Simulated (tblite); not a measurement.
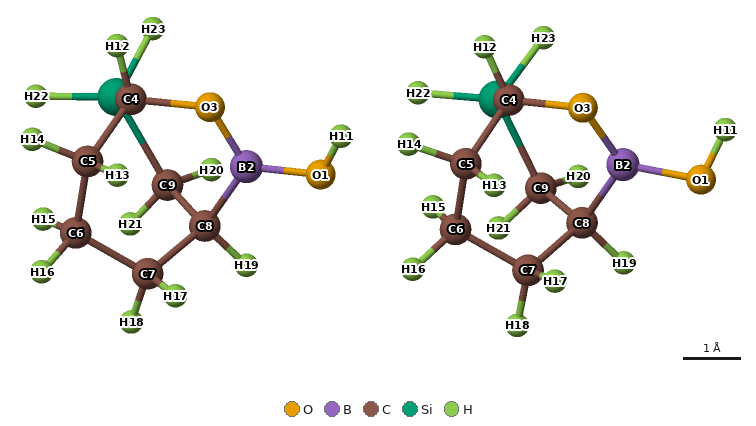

Two geometries of C6H13BO2Si, drawn at one scale. One is the start of a relaxation, the other its converged end. Style: ball-and-stick. Shown at a tilt.

Level of theory: GFN2-xTB geometry optimisation, gas phase (tblite). 

Q: Which geometry has the lower energy?

A: The left one is the relaxed one. The energy falls by 1.232 eV in 59 geometry steps. The largest move after the best rigid fit is that of an H atom, 0.41 Å. Largest moves by element: H 0.41 Å, O 0.27 Å, C 0.14 Å, Si 0.14 Å, B 0.05 Å. Near-neighbour distances that change, for instance: C–Si 2.888 → 3.101 Å, B–Si 2.903 → 3.056 Å, B–O 1.470 → 1.355 Å, C–O 1.374 → 1.429 Å. Among the angles between lasting bonds that change: B–O–H 105.9° → 114.0°, O–C–H 112.0° → 104.2°, C–Si–H 105.2° → 111.7°. Among other motions, torsion angles change about B–O by about 40°.

Run time: the GFN2-xTB geometry optimisation behind this (23 atoms in its input) took 1.9 s (wall time) on one thread of Intel Xeon at 2.5 GHz, with a peak memory of 0.18 GiB. The host was shared with other jobs.
